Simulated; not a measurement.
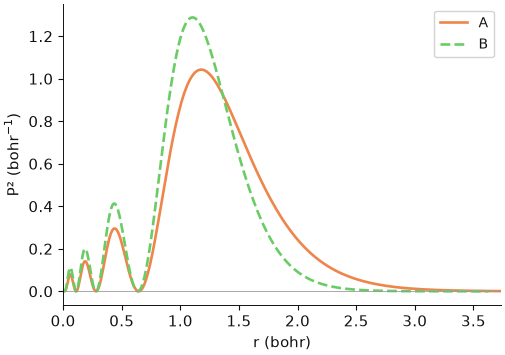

Two charge states of tennessine were computed: Ts³⁺ in [Rn] 5f14 6d10 7s1 7p3 (high spin); Ts¹³⁺ in [Xe] 4f14 5d10 5f14 6s1 6p6 6d5 (high spin). Theory: scalar-relativistic Kohn-Sham, LDA (Slater exchange, Perdew-Wang correlation), spin-polarised, spherical densities, finite nucleus (computed with the in-house radial solver).

The plot shows P² of the 6d up orbital in both runs (large components where relativistic).

### Assign A and B.

A is Ts³⁺ in [Rn] 5f14 6d10 7s1 7p3 (high spin) (⟨r⟩ = 1.33 bohr, eigenvalue −61.4 eV); B is Ts¹³⁺ in [Xe] 4f14 5d10 5f14 6s1 6p6 6d5 (high spin) (⟨r⟩ = 1.16 bohr, eigenvalue −220.9 eV). Fewer electrons screen less, so the orbital shrinks.

Time and hardware: of two timed runs behind this, the shorter took 0.27 s of wall time and the longer 0.31 s, on one thread (processor not recorded).
